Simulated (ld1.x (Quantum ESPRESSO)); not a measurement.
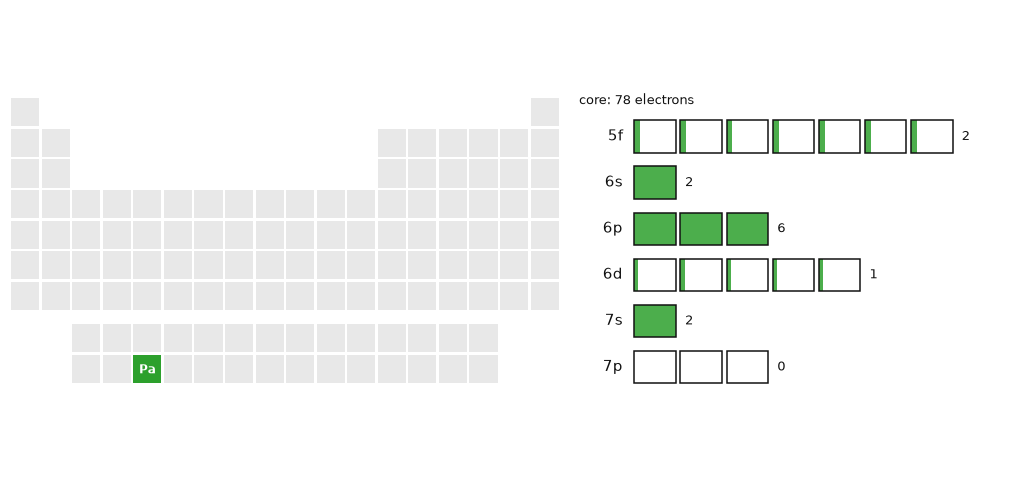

Left, the place of protactinium in the periodic table; right, the valence shells of the reference configuration: a box for each of the 2l + 1 orbitals, shaded by the share of the shell that is filled, with the electron count at the right.

Pa: pseudopotential generation (part 1 of 2)

- system: protactinium (Pa, Z = 91), core [Xe] 4f14 5d10, reference valence 5f2 6s2 6p6 6d1 7s2 7p0, valence charge 13.
- method: ultrasoft potential, PBEsol, scalar-relativistic, made with ld1.x (Quantum ESPRESSO) 7.5

Log:
```
     Program LD1 v.7.5
     --------------------------- All-electron run ----------------------------

     Pa
     scalar relativistic calculation

     atomic number is 91.00
     dft =PBESOL   lsd =0 sic =0 latt =0  beta=0.20 tr2=1.0E-14
     Exchange-correlation= PBESOL
                           (   1   4  10   8   0   0   0)
     mesh =1291 r(mesh) = 100.90107 a.u. xmin = -7.00 dx = 0.01250
     1 Ry =  13.60569312 eV, c = 137.03599908

     n l     nl                  e(Ry)          e(Ha)          e(eV)
     1 0     1S 1( 2.00)     -8306.6738     -4153.3369   -113018.0546
     2 0     2S 1( 2.00)     -1546.6387      -773.3194    -21043.0918
     2 1     2P 1( 6.00)     -1289.0228      -644.5114    -17538.0481
     3 0     3S 1( 2.00)      -388.9620      -194.4810     -5292.0981
     3 1     3P 1( 6.00)      -317.2884      -158.6442     -4316.9280
     4 0     4S 1( 2.00)       -98.3342       -49.1671     -1337.9051
     4 1     4P 1( 6.00)       -74.9228       -37.4614     -1019.3768
     3 2     3D 1(10.00)      -254.2390      -127.1195     -3459.0985
     5 0     5S 1( 2.00)       -21.6541       -10.8270      -294.6188
     5 1     5P 1( 6.00)       -14.4673        -7.2336      -196.8370
     4 2     4D 1(10.00)       -51.0673       -25.5336      -694.8056
     6 0     6S 1( 2.00)        -3.3612        -1.6806       -45.7310
     5 2     5D 1(10.00)        -6.8405        -3.4202       -93.0693
     4 3     4F 1(14.00)       -25.6439       -12.8220      -348.9032
     6 1     6P 1( 6.00)        -1.6475        -0.8238       -22.4156
     5 3     5F 1( 2.00)        -0.1744        -0.0872        -2.3722
     6 2     6D 1( 1.00)        -0.1754        -0.0877        -2.3861
     7 0     7S 1( 2.00)        -0.3082        -0.1541        -4.1937
     7 1     7P 1( 0.00)        -0.0839        -0.0420        -1.1416

     final scf error:  7.8E-15 reached in  28 iterations

     Etot =  -54398.430886 Ry,  -27199.215443 Ha, -740128.357012 eV

     Ekin =   63764.280389 Ry,   31882.140194 Ha,  867557.231181 eV
     Encl = -137541.827958 Ry,  -68770.913979 Ha,-1871351.902767 eV
     Eh   =   20291.164411 Ry,   10145.582206 Ha,  276075.356088 eV
     Exc  =    -912.047729 Ry,    -456.023864 Ha,  -12409.041513 eV

     normalization and overlap integrals

     s(1S/1S) =  1.000000  <r> =   0.0139  <r2> =    0.0003  r(max) =   0.0082
     s(2S/2S) =  1.000000  <r> =   0.0582  <r2> =    0.0040  r(max) =   0.0492
     s(2P/2P) =  1.000000  <r> =   0.0541  <r2> =    0.0036  r(max) =   0.0419
     s(3S/3S) =  1.000000  <r> =   0.1502  <r2> =    0.0259  r(max) =   0.1390
     s(3P/3P) =  1.000000  <r> =   0.1543  <r2> =    0.0276  r(max) =   0.1407
     s(4S/4S) =  1.000000  <r> =   0.3259  <r2> =    0.1198  r(max) =   0.3093
     s(4P/4P) =  1.000000  <r> =   0.3507  <r2> =    0.1396  r(max) =   0.3293
     s(3D/3D) =  1.000000  <r> =   0.1403  <r2> =    0.0230  r(max) =   0.1152
     s(5S/5S) =  1.000000  <r> =   0.6817  <r2> =    0.5193  r(max) =   0.6467
     s(5P/5P) =  1.000000  <r> =   0.7680  <r2> =    0.6618  r(max) =   0.7147
     s(4D/4D) =  1.000000  <r> =   0.3643  <r2> =    0.1527  r(max) =   0.3334
     s(6S/6S) =  1.000000  <r> =   1.5082  <r2> =    2.5405  r(max) =   1.3863
     s(5D/5D) =  1.000000  <r> =   0.9068  <r2> =    0.9342  r(max) =   0.8201
     s(4F/4F) =  1.000000  <r> =   0.3623  <r2> =    0.1539  r(max) =   0.2906
     s(6P/6P) =  1.000000  <r> =   1.8638  <r2> =    3.9125  r(max) =   1.6514
     s(5F/5F) =  1.000000  <r> =   1.6146  <r2> =    3.3718  r(max) =   1.1070
     s(6D/6D) =  1.000000  <r> =   3.3272  <r2> =   13.2549  r(max) =   2.4636
     s(7S/7S) =  1.000000  <r> =   4.1152  <r2> =   19.1192  r(max) =   3.5400
     s(7P/7P) =  1.000000  <r> =   6.0870  <r2> =   42.6001  r(max) =   4.9612

     ------------------------ End of All-electron run ------------------------

     --------------------- Generating US pseudopotential ---------------------

      Generating local potential from pseudized AE potential:
      Matching radius rcloc =   3.3500

      Local pseudo, rcloc= 3.367 Estimated cut-off energy=     2.17 Ry

      Computing core charge for nlcc:

       r > 1.21 : true rho core
      Core charge pseudized with two Bessel functions
      Integrated core pseudo-charge :  25.79
      Wfc-us  6S rcutus= 2.094  Estimated cut-off energy=    12.22 Ry
      Wfc-us  7S rcutus= 2.094  Estimated cut-off energy=    23.11 Ry
      Wfc-us  6P rcutus= 2.757  Estimated cut-off energy=    11.20 Ry
      Wfc-us  7P rcutus= 2.757  Estimated cut-off energy=    20.26 Ry
      Wfc-us  6D rcutus= 3.816  Estimated cut-off energy=     7.94 Ry
      Wfc-us  6D rcutus= 3.816  Estimated cut-off energy=    14.51 Ry
      Wfc-us  5F rcutus= 1.439  Estimated cut-off energy=    74.88 Ry
      Wfc-us  5F rcutus= 1.439  Estimated cut-off energy=    78.46 Ry

     Q pseudized with Bessel functions
     Expected ecutrho=     552.3693 due to l1=  3   l2=  3

     ------------------- End of pseudopotential generation -------------------

     --------------------------- All-electron run ----------------------------

     Pa
     scalar relativistic calculation

     atomic number is 91.00
     dft =PBESOL   lsd =0 sic =0 latt =0  beta=0.20 tr2=1.0E-14
     Exchange-correlation= PBESOL
                           (   1   4  10   8   0   0   0)
     mesh =1291 r(mesh) = 100.90107 a.u. xmin = -7.00 dx = 0.01250
     1 Ry =  13.60569312 eV, c = 137.03599908

     n l     nl                  e(Ry)          e(Ha)          e(eV)
     1 0     1S 1( 2.00)     -8306.6738     -4153.3369   -113018.0546
     2 0     2S 1( 2.00)     -1546.6387      -773.3194    -21043.0918
     2 1     2P 1( 6.00)     -1289.0228      -644.5114    -17538.0481
     3 0     3S 1( 2.00)      -388.9620      -194.4810     -5292.0981
     3 1     3P 1( 6.00)      -317.2884      -158.6442     -4316.9280
     4 0     4S 1( 2.00)       -98.3342       -49.1671     -1337.9051
     4 1     4P 1( 6.00)       -74.9228       -37.4614     -1019.3768
     3 2     3D 1(10.00)      -254.2390      -127.1195     -3459.0985
     5 0     5S 1( 2.00)       -21.6541       -10.8270      -294.6188
     5 1     5P 1( 6.00)       -14.4673        -7.2336      -196.8370
     4 2     4D 1(10.00)       -51.0673       -25.5336      -694.8056
     6 0     6S 1( 2.00)        -3.3612        -1.6806       -45.7310
     5 2     5D 1(10.00)        -6.8405        -3.4202       -93.0693
     4 3     4F 1(14.00)       -25.6439       -12.8220      -348.9032
     6 1     6P 1( 6.00)        -1.6475        -0.8238       -22.4156
     5 3     5F 1( 2.00)        -0.1744        -0.0872        -2.3722
     6 2     6D 1( 1.00)        -0.1754        -0.0877        -2.3861
     7 0     7S 1( 2.00)        -0.3082        -0.1541        -4.1937
     7 1     7P 1( 0.00)        -0.0839        -0.0420        -1.1416

     final scf error:  7.8E-15 reached in  28 iterations

     Etot =  -54398.430886 Ry,  -27199.215443 Ha, -740128.357012 eV

     Ekin =   63764.280389 Ry,   31882.140194 Ha,  867557.231181 eV
     Encl = -137541.827958 Ry,  -68770.913979 Ha,-1871351.902767 eV
     Eh   =   20291.164411 Ry,   10145.582206 Ha,  276075.356088 eV
     Exc  =    -912.047729 Ry,    -456.023864 Ha,  -12409.041513 eV

     normalization and overlap integrals

     s(1S/1S) =  1.000000  <r> =   0.0139  <r2> =    0.0003  r(max) =   0.0082
     s(2S/2S) =  1.000000  <r> =   0.0582  <r2> =    0.0040  r(max) =   0.0492
     s(2P/2P) =  1.000000  <r> =   0.0541  <r2> =    0.0036  r(max) =   0.0419
     s(3S/3S) =  1.000000  <r> =   0.1502  <r2> =    0.0259  r(max) =   0.1390
     s(3P/3P) =  1.000000  <r> =   0.1543  <r2> =    0.0276  r(max) =   0.1407
     s(4S/4S) =  1.000000  <r> =   0.3259  <r2> =    0.1198  r(max) =   0.3093
     s(4P/4P) =  1.000000  <r> =   0.3507  <r2> =    0.1396  r(max) =   0.3293
     s(3D/3D) =  1.000000  <r> =   0.1403  <r2> =    0.0230  r(max) =   0.1152
     s(5S/5S) =  1.000000  <r> =   0.6817  <r2> =    0.5193  r(max) =   0.6467
     s(5P/5P) =  1.000000  <r> =   0.7680  <r2> =    0.6618  r(max) =   0.7147
     s(4D/4D) =  1.000000  <r> =   0.3643  <r2> =    0.1527  r(max) =   0.3334
     s(6S/6S) =  1.000000  <r> =   1.5082  <r2> =    2.5405  r(max) =   1.3863
     s(5D/5D) =  1.000000  <r> =   0.9068  <r2> =    0.9342  r(max) =   0.8201
     s(4F/4F) =  1.000000  <r> =   0.3623  <r2> =    0.1539  r(max) =   0.2906
     s(6P/6P) =  1.000000  <r> =   1.8638  <r2> =    3.9125  r(max) =   1.6514
     s(5F/5F) =  1.000000  <r> =   1.6146  <r2> =    3.3718  r(max) =   1.1070
     s(6D/6D) =  1.000000  <r> =   3.3272  <r2> =   13.2549  r(max) =   2.4636
     s(7S/7S) =  1.000000  <r> =   4.1152  <r2> =   19.1192  r(max) =   3.5400
     s(7P/7P) =  1.000000  <r> =   6.0870  <r2> =   42.6001  r(max) =   4.9612

     ------------------------ End of All-electron run ------------------------

     Computing logarithmic derivative in   4.08740
     Computing logarithmic derivative in   4.08740
     Computing the partial wave expansion
     R is outside the sphere for l=    0 j= 0.00
     R is outside the sphere for l=    0 j= 0.00
     R is outside the sphere for l=    1 j= 0.00
     R is outside the sphere for l=    1 j= 0.00
     R is outside the sphere for l=    2 j= 0.00
     R is outside the sphere for l=    2 j= 0.00
     R is outside the sphere for l=    3 j= 0.00
     R is outside the sphere for l=    3 j= 0.00

     ---------------------- Testing the pseudopotential ----------------------

     Pa
     scalar relativistic calculation

     atomic number is 91.00   valence charge is 13.00
     dft =PBESOL   lsd =0 sic =0 latt =0  beta=0.20 tr2=1.0E-14
     mesh =1291 r(mesh) = 100.90107 xmin = -7.00 dx = 0.01250

     n l     nl             e AE (Ry)        e PS (Ry)    De AE-PS (Ry)
     4 3     5F   1( 2.00)       -0.17435       -0.17433       -0.00002
     1 0     6S   1( 2.00)       -3.36116       -3.36114       -0.00002
     2 1     6P   1( 6.00)       -1.64752       -1.64750       -0.00002
     3 2     6D   1( 1.00)       -0.17537       -0.17536       -0.00001
     2 0     7S   1( 2.00)       -0.30823       -0.30823       -0.00000
     3 1     7P   1( 0.00)       -0.08391       -0.08390       -0.00000

     eps = 4.1E-15  iter =  6

     Etot =  -54398.430886 Ry,  -27199.215443 Ha, -740128.357012 eV
     Etotps =  -156.130622 Ry,     -78.065311 Ha,   -2124.265336 eV

     Ekin =      35.035857 Ry,      17.517929 Ha,     476.687122 eV
     Encl =    -155.314454 Ry,     -77.657227 Ha,   -2113.160798 eV
     Ehrt =      71.946508 Ry,      35.973254 Ha,     978.882111 eV
     Ecxc =     -84.173375 Ry,     -42.086687 Ha,   -1145.237106 eV
     (Ecc =     -68.735017 Ry,     -34.367509 Ha,    -935.187550 eV)
     Epseu=     -23.625159 Ry,     -11.812580 Ha,    -321.436666 eV

     ---------------------- End of pseudopotential test ----------------------
```

Output of the test run (extracts):
```
     ---------------------- Testing the pseudopotential ----------------------

     Pa
     scalar relativistic calculation

     atomic number is 91.00   valence charge is 13.00
     dft =PBESOL   lsd =0 sic =0 latt =0  beta=0.20 tr2=1.0E-14
     mesh =1291 r(mesh) = 100.90107 xmin = -7.00 dx = 0.01250

     n l     nl             e AE (Ry)        e PS (Ry)    De AE-PS (Ry)
     4 3     5F   1( 2.00)       -0.17435       -0.17433       -0.00002
     1 0     6S   1( 2.00)       -3.36116       -3.36114       -0.00002
     2 1     6P   1( 6.00)       -1.64752       -1.64750       -0.00002
     3 2     6D   1( 1.00)       -0.17537       -0.17536       -0.00001
     2 0     7S   1( 2.00)       -0.30823       -0.30823       -0.00000
     3 1     7P   1( 0.00)       -0.08391       -0.08390       -0.00000

     eps = 7.3E-15  iter =  6

     Etot =  -54398.430886 Ry,  -27199.215443 Ha, -740128.357012 eV
     Etotps =  -156.130623 Ry,     -78.065311 Ha,   -2124.265341 eV

     Ekin =      35.035857 Ry,      17.517929 Ha,     476.687119 eV
     Encl =    -155.314454 Ry,     -77.657227 Ha,   -2113.160802 eV
     Ehrt =      71.946508 Ry,      35.973254 Ha,     978.882114 eV
     Ecxc =     -84.173375 Ry,     -42.086687 Ha,   -1145.237106 eV
     (Ecc =     -68.735017 Ry,     -34.367509 Ha,    -935.187550 eV)
     Epseu=     -23.625159 Ry,     -11.812580 Ha,    -321.436666 eV

     ---------------------- End of pseudopotential test ----------------------

     ---------------------- Testing the pseudopotential ----------------------

     Pa
     scalar relativistic calculation

     atomic number is 91.00   valence charge is 13.00
     dft =PBESOL   lsd =0 sic =0 latt =0  beta=0.20 tr2=1.0E-14
     mesh =1291 r(mesh) = 100.90107 xmin = -7.00 dx = 0.01250

     n l     nl             e AE (Ry)        e PS (Ry)    De AE-PS (Ry)
     4 3     5F   1( 2.00)       -0.60999       -0.60961       -0.00037
     1 0     6S   1( 2.00)       -3.80079       -3.79970       -0.00109
     2 1     6P   1( 6.00)       -2.08670       -2.08609       -0.00061
     3 2     6D   1( 1.00)       -0.57653       -0.57551       -0.00102
     2 0     7S   1( 1.00)       -0.67310       -0.67281       -0.00029
     3 1     7P   1( 0.00)       -0.38654       -0.38641       -0.00013

     eps = 7.5E-15  iter = 15

     Etot =  -54397.943764 Ry,  -27198.971882 Ha, -740121.729375 eV
     Etotps =  -155.643343 Ry,     -77.821671 Ha,   -2117.635559 eV
     dEtot_ae =       0.487122 Ry
     dEtot_ps =       0.487280 Ry,   Delta E=      -0.000158 Ry

     Ekin =      34.823550 Ry,      17.411775 Ha,     473.798535 eV
     Encl =    -149.595751 Ry,     -74.797875 Ha,   -2035.353879 eV
     Ehrt =      66.528420 Ry,      33.264210 Ha,     905.165271 eV
     Ecxc =     -83.886163 Ry,     -41.943082 Ha,   -1141.329397 eV
     (Ecc =     -68.735017 Ry,     -34.367509 Ha,    -935.187550 eV)
     Epseu=     -23.513399 Ry,     -11.756699 Ha,    -319.916088 eV

     ---------------------- End of pseudopotential test ----------------------

     ---------------------- Testing the pseudopotential ----------------------

     Pa
     scalar relativistic calculation

     atomic number is 91.00   valence charge is 13.00
     dft =PBESOL   lsd =0 sic =0 latt =0  beta=0.20 tr2=1.0E-14
     mesh =1291 r(mesh) = 100.90107 xmin = -7.00 dx = 0.01250

     n l     nl             e AE (Ry)        e PS (Ry)    De AE-PS (Ry)
     4 3     5F   1( 2.00)       -1.10992       -1.10873       -0.00119
     1 0     6S   1( 2.00)       -4.30710       -4.30726        0.00016
     2 1     6P   1( 6.00)       -2.58885       -2.58836       -0.00048
     3 2     6D   1( 1.00)       -1.02719       -1.02864        0.00145
     2 0     7S   1( 0.00)       -1.06861       -1.06834       -0.00026
     3 1     7P   1( 0.00)       -0.72292       -0.72252       -0.00039

     eps = 5.4E-15  iter = 15

     Etot =  -54397.075602 Ry,  -27198.537801 Ha, -740109.917429 eV
     Etotps =  -154.775174 Ry,     -77.387587 Ha,   -2105.823522 eV
     dEtot_ae =       1.355284 Ry
     dEtot_ps =       1.355449 Ry,   Delta E=      -0.000164 Ry

     Ekin =      34.481617 Ry,      17.240808 Ha,     469.146298 eV
     Encl =    -143.006395 Ry,     -71.503198 Ha,   -1945.701130 eV
     Ehrt =      60.751591 Ry,      30.375796 Ha,     826.567506 eV
     Ecxc =     -83.569743 Ry,     -41.784871 Ha,   -1137.024275 eV
     (Ecc =     -68.735017 Ry,     -34.367509 Ha,    -935.187550 eV)
     Epseu=     -23.432244 Ry,     -11.716122 Ha,    -318.811921 eV

     ---------------------- End of pseudopotential test ----------------------

     ---------------------- Testing the pseudopotential ----------------------

     Pa
     scalar relativistic calculation

     atomic number is 91.00   valence charge is 13.00
     dft =PBESOL   lsd =0 sic =0 latt =0  beta=0.20 tr2=1.0E-14
     mesh =1291 r(mesh) = 100.90107 xmin = -7.00 dx = 0.01250

     n l     nl             e AE (Ry)        e PS (Ry)    De AE-PS (Ry)
     4 3     5F   1( 2.00)       -1.78626       -1.77233       -0.01393  !
     1 0     6S   1( 2.00)       -4.99590       -5.02086        0.02496  !
     2 1     6P   1( 6.00)       -3.25599       -3.26255        0.00656  !
     3 2     6D   1( 0.00)       -1.60753       -1.65141        0.04388  !
     2 0     7S   1( 0.00)       -1.56387       -1.57128        0.00741  !
     3 1     7P   1( 0.00)       -1.14330       -1.14591        0.00261

     eps = 2.6E-15  iter = 10

     Etot =  -54395.763441 Ry,  -27197.881721 Ha, -740092.064574 eV
     Etotps =  -153.440075 Ry,     -76.720038 Ha,   -2087.658579 eV
     dEtot_ae =       2.667445 Ry
     dEtot_ps =       2.690547 Ry,   Delta E=      -0.023102 Ry

     Ekin =      34.758065 Ry,      17.379032 Ha,     472.907562 eV
     Encl =    -134.032068 Ry,     -67.016034 Ha,   -1823.599186 eV
     Ehrt =      53.450042 Ry,      26.725021 Ha,     727.224864 eV
     Ecxc =     -82.922916 Ry,     -41.461458 Ha,   -1128.223755 eV
     (Ecc =     -68.735017 Ry,     -34.367509 Ha,    -935.187550 eV)
     Epseu=     -24.693197 Ry,     -12.346599 Ha,    -335.968065 eV

     ---------------------- End of pseudopotential test ----------------------

     ---------------------- Testing the pseudopotential ----------------------

     Pa
     scalar relativistic calculation

     atomic number is 91.00   valence charge is 13.00
     dft =PBESOL   lsd =0 sic =0 latt =0  beta=0.20 tr2=1.0E-14
     mesh =1291 r(mesh) = 100.90107 xmin = -7.00 dx = 0.01250

     n l     nl             e AE (Ry)        e PS (Ry)    De AE-PS (Ry)
     4 3     5F   1( 2.00)       -0.38295       -0.38296        0.00001
     1 0     6S   1( 2.00)       -3.57146       -3.57078       -0.00067
     2 1     6P   1( 6.00)       -1.85795       -1.85769       -0.00027
     3 2     6D   1( 1.00)       -0.36855       -0.36777       -0.00079
     2 0     7S   1( 1.50)       -0.48577       -0.48567       -0.00010
     3 1     7P   1( 0.00)       -0.22960       -0.22960       -0.00000

     eps = 1.9E-16  iter = 11

     Etot =  -54398.232995 Ry,  -27199.116498 Ha, -740125.664566 eV
     Etotps =  -155.932626 Ry,     -77.966313 Ha,   -2121.571453 eV
     dEtot_ae =       0.197891 Ry
     dEtot_ps =       0.197997 Ry,   Delta E=      -0.000106 Ry

     Ekin =      34.946088 Ry,      17.473044 Ha,     475.465754 eV
     Encl =    -152.577300 Ry,     -76.288650 Ha,   -2075.919928 eV
     Ehrt =      69.300763 Ry,      34.650382 Ha,     942.884919 eV
     Ecxc =     -84.035432 Ry,     -42.017716 Ha,   -1143.360293 eV
     (Ecc =     -68.735017 Ry,     -34.367509 Ha,    -935.187550 eV)
     Epseu=     -23.566745 Ry,     -11.783373 Ha,    -320.641905 eV

     ---------------------- End of pseudopotential test ----------------------

     ---------------------- Testing the pseudopotential ----------------------

     Pa
     scalar relativistic calculation

     atomic number is 91.00   valence charge is 13.00
     dft =PBESOL   lsd =0 sic =0 latt =0  beta=0.20 tr2=1.0E-14
     mesh =1291 r(mesh) = 100.90107 xmin = -7.00 dx = 0.01250

     n l     nl             e AE (Ry)        e PS (Ry)    De AE-PS (Ry)
     4 3     5F   1( 2.00)       -0.91895       -0.91389       -0.00506  !
     1 0     6S   1( 1.00)       -4.11044       -4.12002        0.00958  !
     2 1     6P   1( 6.00)       -2.34257       -2.34365        0.00109
     3 2     6D   1( 1.00)       -0.72124       -0.73517        0.01394  !
     2 0     7S   1( 2.00)       -0.76335       -0.76412        0.00077
     3 1     7P   1( 0.00)       -0.43764       -0.43687       -0.00077

     eps = 8.3E-15  iter =  9

     Etot =  -54394.709742 Ry,  -27197.354871 Ha, -740077.728267 eV
     Etotps =  -152.402637 Ry,     -76.201318 Ha,   -2073.543504 eV
     dEtot_ae =       3.721144 Ry
     dEtot_ps =       3.727986 Ry,   Delta E=      -0.006842 Ry

     Ekin =      36.595619 Ry,      18.297810 Ha,     497.908762 eV
     Encl =    -145.919460 Ry,     -72.959730 Ha,   -1985.335399 eV
     Ehrt =      63.482430 Ry,      31.741215 Ha,     863.722456 eV
     Ecxc =     -83.277501 Ry,     -41.638751 Ha,   -1133.048123 eV
     (Ecc =     -68.735017 Ry,     -34.367509 Ha,    -935.187550 eV)
     Epseu=     -23.283724 Ry,     -11.641862 Ha,    -316.791201 eV

     ---------------------- End of pseudopotential test ----------------------

     ---------------------- Testing the pseudopotential ----------------------

     Pa
     scalar relativistic calculation

     atomic number is 91.00   valence charge is 13.00
     dft =PBESOL   lsd =0 sic =0 latt =0  beta=0.20 tr2=1.0E-14
     mesh =1291 r(mesh) = 100.90107 xmin = -7.00 dx = 0.01250

     n l     nl             e AE (Ry)        e PS (Ry)    De AE-PS (Ry)
     4 3     5F   1( 3.00)       -0.42540       -0.41197       -0.01343  !
     1 0     6S   1( 2.00)       -3.61428       -3.64373        0.02945  !
     2 1     6P   1( 6.00)       -1.94335       -1.95222        0.00887  !
     3 2     6D   1( 0.00)       -0.50917       -0.55942        0.05025  !
     2 0     7S   1( 1.00)       -0.63130       -0.63661        0.00531  !
     3 1     7P   1( 0.00)       -0.36484       -0.36620        0.00137

     eps = 3.1E-15  iter = 12

     Etot =  -54397.918836 Ry,  -27198.959418 Ha, -740121.390217 eV
     Etotps =  -155.583418 Ry,     -77.791709 Ha,   -2116.820239 eV
     dEtot_ae =       0.512050 Ry
     dEtot_ps =       0.547205 Ry,   Delta E=      -0.035155 Ry

     Ekin =      38.587458 Ry,      19.293729 Ha,     525.009112 eV
     Encl =    -151.577362 Ry,     -75.788681 Ha,   -2062.315065 eV
     Ehrt =      68.173246 Ry,      34.086623 Ha,     927.544263 eV
     Ecxc =     -84.204888 Ry,     -42.102444 Ha,   -1145.665869 eV
     (Ecc =     -68.735017 Ry,     -34.367509 Ha,    -935.187550 eV)
     Epseu=     -26.561872 Ry,     -13.280936 Ha,    -361.392680 eV

     ---------------------- End of pseudopotential test ----------------------
```

(Continued in part 2.) Outcome of the run: generated.

Timing: the run behind this needed 3.1 s on one thread (processor not recorded).
